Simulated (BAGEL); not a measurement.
**CH3Al (SMILES C[Al]): HF/cc-pVTZ (density fitting with cc-pvqz-jkfit)**

What is the vertical singlet–triplet gap of CH3Al at HF/cc-pVTZ (density fitting with cc-pvqz-jkfit)? 

Program for the calculation: BAGEL 1.2.2.

8 further runs of the same task are left out: 8 that didn't finish.

## 1. The structure to begin with

CH3Al: 5 atoms, total charge 0, spin state singlet. SMILES: `C[Al]`. The coordinates come from a PBE0-D4/def2-TZVP relaxation.

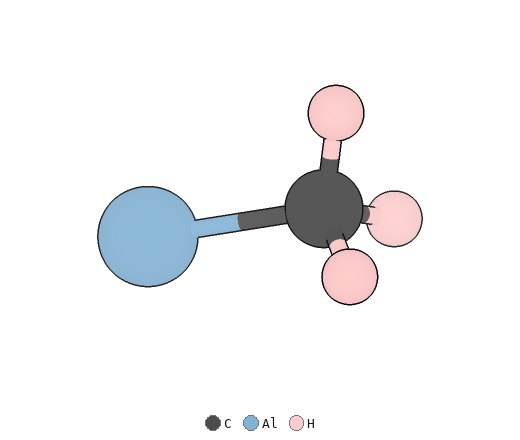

Viewed from a chosen angle; carbon dark grey, aluminium light blue, hydrogen pink.

## 2. A single-point energy at HF/cc-pVTZ (density fitting with cc-pvqz-jkfit)

job.json reads:

```json
{ "bagel": [

{
  "title": "molecule",
  "basis": "cc-pvtz.json",
  "df_basis": "cc-pvqz-jkfit",
  "angstrom": true,
  "geometry": [
    { "atom": "C", "xyz": [      -0.131220,      -0.057510,       0.054000 ] },
    { "atom": "Al", "xyz": [       1.572690,       0.689240,      -0.647230 ] },
    { "atom": "H", "xyz": [      -0.230740,      -1.127460,      -0.171770 ] },
    { "atom": "H", "xyz": [      -0.205100,       0.049890,       1.144270 ] },
    { "atom": "H", "xyz": [      -1.005630,       0.445840,      -0.379270 ] }
  ]
},

{ "title": "hf", "charge": 0 },

{ "title": "print", "file": "orbitals.molden", "orbitals": true }

]}
```

The basis set cc-pVTZ is read from a file made from the Basis Set Exchange's data (not shown).

Command:

```bash
$ BAGEL_NUM_THREADS=1 BAGEL job.json > job.out
```

Standard output:

```text
* using 1 threads per process

  ===============================================================
  ===============================================================

  *** Geometry ***

  { "atom" : "C", "xyz" : [     -0.247970,     -0.108678,      0.102045 ] },
  { "atom" : "Al", "xyz" : [      2.971953,      1.302475,     -1.223087 ] },
  { "atom" : "H", "xyz" : [     -0.436035,     -2.130591,     -0.324598 ] },
  { "atom" : "H", "xyz" : [     -0.387583,      0.094278,      2.162357 ] },
  { "atom" : "H", "xyz" : [     -1.900365,      0.842515,     -0.716716 ] },

  Number of auxiliary basis functions:      407

  Since a DF basis is specified, we compute 2- and 3-index integrals:
    o Being stored without compression. Storage requirement is 0.037 GB

  Number of basis functions:      106
  Number of electrons      :       22

    * METHOD: MOLECULE                             0.18

  *** RHF ***

  === Nuclear Repulsion ===
    38.2614716938

      * DIIS with orbital gradients will be used.

  === RHF iteration (cc-pvtz.json) ===
      0       -281.34665539          0.02286945           0.03
      1       -281.48122483          0.01223119           0.04
      2       -281.52324240          0.00167253           0.04
      3       -281.52528159          0.00026170           0.03
      4       -281.52533994          0.00006412           0.03
      5       -281.52534235          0.00001529           0.04
      6       -281.52534249          0.00000343           0.03
      7       -281.52534249          0.00000096           0.03
      8       -281.52534249          0.00000017           0.04
      9       -281.52534249          0.00000006           0.04
     10       -281.52534249          0.00000001           0.04
     11       -281.52534249          0.00000000           0.04
    * SCF iteration converged.

    * Permanent dipole moment:
           (    0.297867,     0.130546,    -0.122583) a.u.

    * METHOD: HF                                   0.51

    * METHOD: PRINT                                0.01

  ===============================================================
```

It took 1.1 s on 1 thread of Intel Xeon 6975P-C (Granite Rapids), shared host; peak memory 0.099 GiB.

## 3. The triplet, same level

calc.json reads:

```json
{ "bagel" : [

{
  "title" : "molecule",
  "basis" : "cc-pvtz.json",
  "df_basis" : "cc-pvqz-jkfit",
  "angstrom" : "true",
  "geometry" : [
    { "atom" : "C", "xyz" : [      -0.131220,      -0.057510,       0.054000 ] },
    { "atom" : "Al", "xyz" : [       1.572690,       0.689240,      -0.647230 ] },
    { "atom" : "H", "xyz" : [      -0.230740,      -1.127460,      -0.171770 ] },
    { "atom" : "H", "xyz" : [      -0.205100,       0.049890,       1.144270 ] },
    { "atom" : "H", "xyz" : [      -1.005630,       0.445840,      -0.379270 ] }
  ]
},

{ "title" : "uhf", "nopen" : 2 },

{ "title" : "print", "file" : "orbitals.molden", "orbitals" : "true" }

]}
```

The basis set cc-pVTZ is read from a file made from the Basis Set Exchange's data (not shown).

Command:

```bash
$ BAGEL_NUM_THREADS=1 BAGEL calc.json > calc.out
```

Standard output:

```text
* using 1 threads per process

  ===============================================================
  ===============================================================

  *** Geometry ***

  { "atom" : "C", "xyz" : [     -0.247970,     -0.108678,      0.102045 ] },
  { "atom" : "Al", "xyz" : [      2.971953,      1.302475,     -1.223087 ] },
  { "atom" : "H", "xyz" : [     -0.436035,     -2.130591,     -0.324598 ] },
  { "atom" : "H", "xyz" : [     -0.387583,      0.094278,      2.162357 ] },
  { "atom" : "H", "xyz" : [     -1.900365,      0.842515,     -0.716716 ] },

  Number of auxiliary basis functions:      407

  Since a DF basis is specified, we compute 2- and 3-index integrals:
    o Being stored without compression. Storage requirement is 0.037 GB

  Number of basis functions:      106
  Number of electrons      :       22

    * METHOD: MOLECULE                             0.19

  *** Open-shell HF ***

  === Nuclear Repulsion ===
    38.2614716938

      * DIIS with orbital gradients will be used.

  === UHF iteration (cc-pvtz.json) ===
      0       -281.32788818          0.03920654           0.12
      1       -281.43731106          0.02028987           0.13
      2       -281.46546001          0.01086999           0.09
      3       -281.47470842          0.00146917           0.08
      4       -281.47613366          0.00054296           0.07
      5       -281.47642541          0.00026186           0.10
      6       -281.47653240          0.00007733           0.07
      7       -281.47654994          0.00003039           0.07
      8       -281.47655529          0.00001205           0.09
      9       -281.47655622          0.00000473           0.08
     10       -281.47655638          0.00000172           0.08
     11       -281.47655640          0.00000053           0.07
     12       -281.47655640          0.00000023           0.07
     13       -281.47655640          0.00000009           0.07
     14       -281.47655640          0.00000005           0.08
     15       -281.47655640          0.00000002           0.09
     16       -281.47655640          0.00000001           0.07
    * SCF iteration converged.

    * S^2 (UHF) is 2.0080

    * Permanent dipole moment:
           (    0.119916,     0.065246,    -0.038046) a.u.

    * METHOD: UHF                                  1.59

    * METHOD: PRINT                                0.01

  ===============================================================
```

Wall time 2.2 s (1 thread of Intel Xeon 6975P-C (Granite Rapids), shared host); peak memory 0.14 GiB.

## 4. Results

At HF/cc-pVTZ (density fitting with cc-pvqz-jkfit):

```
                                        quantity          value
                           singlet: total energy  -281.52534 Eh
                          singlet: dipole moment         0.88 D
                            singlet: HOMO energy       -7.58 eV
                            singlet: LUMO energy        1.22 eV
                          singlet: HOMO–LUMO gap        8.80 eV
                           triplet: total energy  -281.47656 Eh
                          triplet: dipole moment         0.36 D
                                   triplet: ⟨S²⟩          2.008
vertical energy of the triplet above the singlet       1.328 eV
```

**Reading.** At this shape the triplet lies 1.33 eV (31 kcal/mol) above the singlet.
